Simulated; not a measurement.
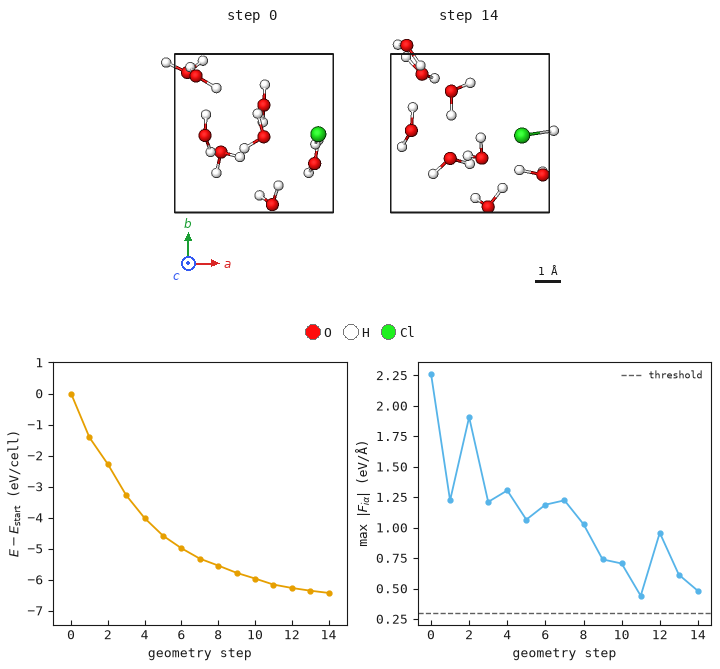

First and last geometry of a relaxation of an amorphous cell of composition H$_{17}$ClO$_{8}$, with the history of the run. Style: ball-and-stick. Shown: the cell of the calculation, along the c axis.

The cell holds 8 H2O + 1 HCl. The run prepares the start of a later molecular dynamics calculation, from a guessed geometry.

Method: DFT r2SCAN, scalar-relativistic, plane waves, PAW. (plane-wave cutoff 500 eV; k-point mesh 1 × 1 × 1; occupations fermi dirac; smearing width 0.02 eV; no spin polarisation; atoms relaxed in a fixed cell; force threshold 0.3 eV/Å; at most 15 steps)

Q: Read the history and describe the run.

A: The relaxation stopped without meeting its thresholds, so the last structure isn't shown to be converged. It used up its limit of 15 steps. After 14 geometry steps the energy has fallen by 6.430 eV per cell of the calculation. Largest force component: 2.3 eV/Å at the start, 0.48 eV/Å at the end. The largest moves, 1.34 Å, are those of H atoms. Largest moves by element: H 1.34 Å, O 1.31 Å, Cl 0.67 Å. The lattice vectors keep their values. Near-neighbour distances that change, for instance: H–O 2.039 → 1.028 Å, Cl–H 1.280 → 1.843 Å, H–O 0.969 → 1.029 Å, H–O 0.969 → 1.000 Å. New near contacts form: H–O (2.04 → 1.03 Å). Among the angles between lasting bonds that change: H–O–H 104.0° → 109.6°, H–O–H 104.0° → 108.5°, H–O–H 104.0° → 101.1°. Cost: 64 s on 1 thread of AMD EPYC 9R45 96-Core Processor (Zen 5), with other jobs on the host, peak memory 0.59 GiB.

| step | E − E(0), meV/atom | largest force component, eV/Å |
| --- | --- | --- |
| 0 | 0.00 | 2.2647 |
| 1 | -54.52 | 1.2227 |
| 2 | -87.64 | 1.9069 |
| 3 | -126.29 | 1.2108 |
| 4 | -154.55 | 1.3051 |
| 5 | -176.35 | 1.0654 |
| 6 | -191.90 | 1.1880 |
| 7 | -204.80 | 1.2240 |
| 8 | -213.37 | 1.0281 |
| 9 | -222.40 | 0.7390 |
| 10 | -229.44 | 0.7053 |
| 11 | -236.93 | 0.4398 |
| 12 | -241.14 | 0.9573 |
| 13 | -244.52 | 0.6133 |
| 14 | -247.30 | 0.4806 |

Limits of the set-up: the program's low-accuracy preset was used; the periodic images lie only 6.4 Å apart, so the values are limited by the cell's size.
